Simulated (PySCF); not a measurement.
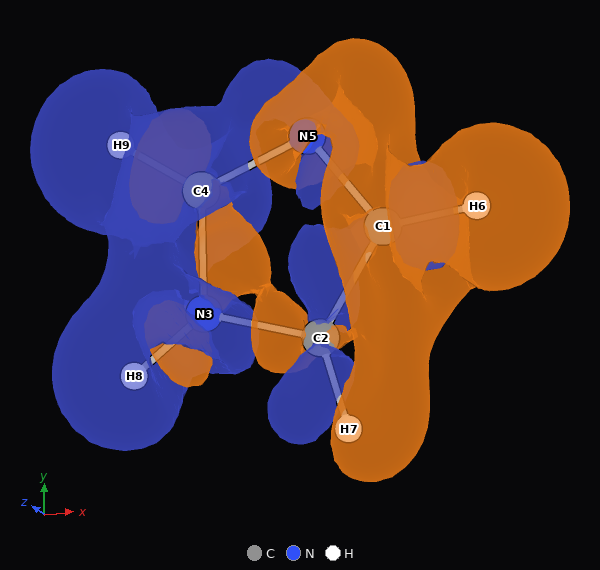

C3H4N2, SMILES `c1c[nH]cn1`. Change of the electron density in a uniform field of 0.10 V/Å, surfaces at ±0.0006 e/Å³ (orange: gain, blue: loss).

Computed with PySCF, r2SCAN/6-311+G**, geometry: GFN2-xTB. No frequency check shows the geometry to be a minimum. The basis has diffuse s and p functions alone, which still leaves polarisabilities too small, most of all across bonds.

The field was applied in both directions; the picture shows the one opposite to the script's first.

Along which Cartesian direction does the field point?

Along −x: electrons gather on the +x side, against the field.

What dipole is induced, and what polarisability does it imply?

The induced dipole is 0.27 D (along the field); α along this axis, from the fields in both directions, is 53 bohr³ (7.8 Å³).

Run time: the PySCF run behind this (9 atoms in its input) took 69 s of wall time on one thread of Arm Neoverse V2. The host was shared with other jobs.
